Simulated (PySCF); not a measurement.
CH3F3OSi2 (SMILES F[Si](F)(F)O[C][SiH3])

Input

```
{"job": {"kind": "nmr", "xc": "PBE0", "basis": "pcSseg-2"}, "charge": 0, "multiplicity": 1}
C      0.534840    -0.916428     1.064557
Si    -1.366793    -0.611146     1.122529
O      1.322845    -0.371496     0.168584
Si     1.269768     0.651720    -1.139561
F      1.991164    -0.081111    -2.344997
F      2.058955     1.974680    -0.764967
F     -0.224485     1.009248    -1.546276
H     -1.570834    -0.237117     2.553795
H     -1.869192    -2.002571     0.900949
H     -2.124188     0.340558     0.240535
```

Command:

```sh
OMP_NUM_THREADS=1 python cluster_run.py task.json out
```

Geometry: PBE0-D3(BJ)/def2-SVP.

All numbers below come from PBE0/pcSseg-2, SCF density, gas phase, non-relativistic in PySCF 2.14.0.

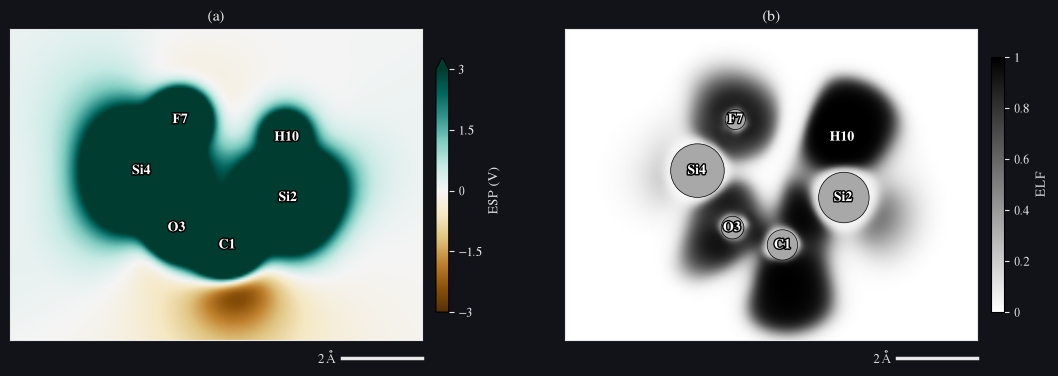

Figure 1. (a) electrostatic potential; (b) electron localisation function on the plane of atoms Si2, C1 and O3. Grey discs cover the atomic cores in the ELF map.

Describe what can be read from this map.

The section cuts through C, Si, O, F and H sites.
C–O (1.31 Å): the ELF peaks at about 0.85 between the atoms: a polar covalent bond.
Si–F (1.59 Å): the ELF peaks at about 0.85 in the valence shell of F, 0.6 Å from its nucleus, and is about 0.55 at the midpoint.
Si–O (1.66 Å): the ELF peaks at about 0.85 between the atoms: a shared but strongly polarised pair.
C–Si (1.93 Å): the ELF peaks at about 0.95 between the atoms: a shared electron pair.
Si–H (1.50 Å): the ELF climbs to about 1 towards the hydrogen, as it does in any bond to H.
The ELF also peaks beside C1, O3 and F7, away from the bonds: lone-pair regions.
In this plane, outside the dense part of the molecule, the potential is most negative (−2.5 V) near C1.

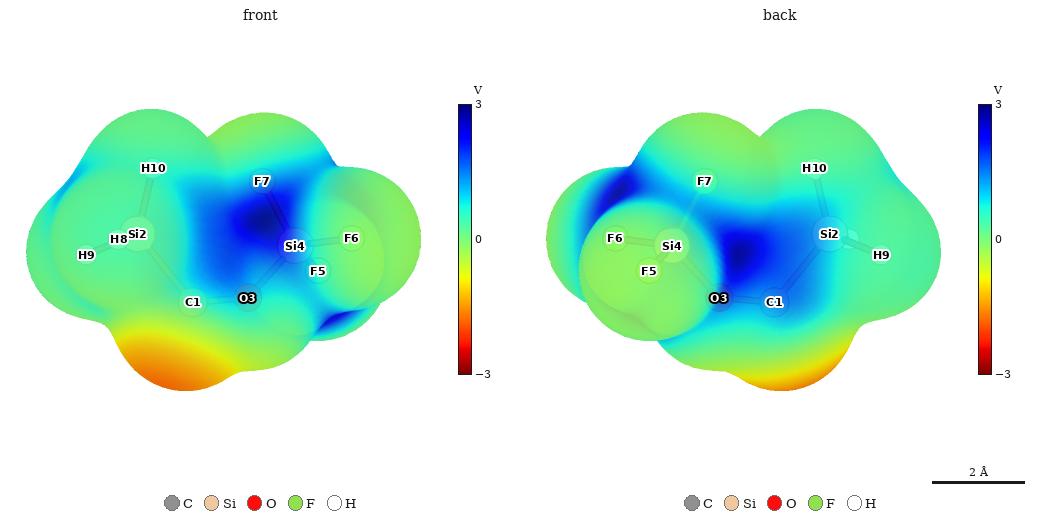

Figure 2. The molecular electrostatic potential painted on the density surface at 0.002 e/bohr³, seen from the front and from behind; red is negative and blue positive.

Which sites attract a positive test charge, and which a negative one?

A positive charge is drawn to the negative regions and a negative charge to the positive ones. The most negative region (about −1.7 V) lies over C1, the most positive (about +2.8 V) over Si4.

How polar is the molecule by this calculation?

Its dipole moment is 1.55 D.

The PBE0/pcSseg-2 NMR shielding run behind this (10 atoms in its input) took 55 s of wall time on one thread of Arm Neoverse V1, with a peak memory of 1.3 GiB. The host was shared, so the time is rough.
